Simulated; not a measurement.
System: Au, space group P6_3/mmc, 2 atoms in the cell, hcp type.

```xyz
2
Lattice="2.9720 0.0000 0.0000 -1.4860 2.5738 0.0000 0.0000 0.0000 4.6371" Properties=species:S:1:pos:R:3 pbc="T T T"
Au    0.0000    1.7159    3.4778
Au    1.4860    0.8579    1.1593
```

Computed with an electronic-structure code: DFT HSE06, scalar-relativistic, plane waves, PAW, no spin polarisation, 8×8×4 k mesh, 420 eV cutoff, Gaussian smearing of 0.05 eV.

Predict the main features of the density of states.

It is a metal. The density of states at the Fermi level is about 0.57 per eV and cell (mean within 0.25 eV), or 0.29 per atom. By projected weight, the states within 0.3 eV of the Fermi level are Au 6s (60 %) and Au 5d (40 %); the projections cover about 75 % of the total there. Over the range shown, the centre of the Au 5d weight lies 4.7 eV below the Fermi level, and the shell is essentially full.

Spin-orbit coupling is left out, which matters for Au.

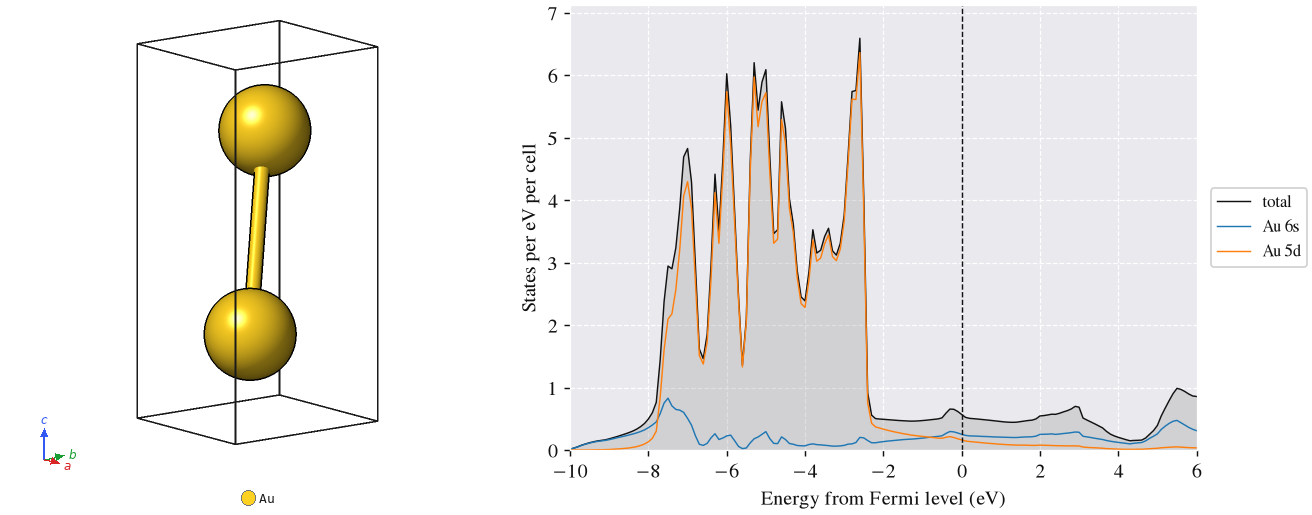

Density of states, beside the structure. Energies are counted from the Fermi level. The partial curves are projected on Löwdin-orthogonalised atomic shells; they sum to less than the total at higher energies, where shells without a projector contribute.

The HSE06 single point behind this (2 atoms in its input) needed 64 s (wall time) on 4 threads (processor not recorded). The program was a development build.
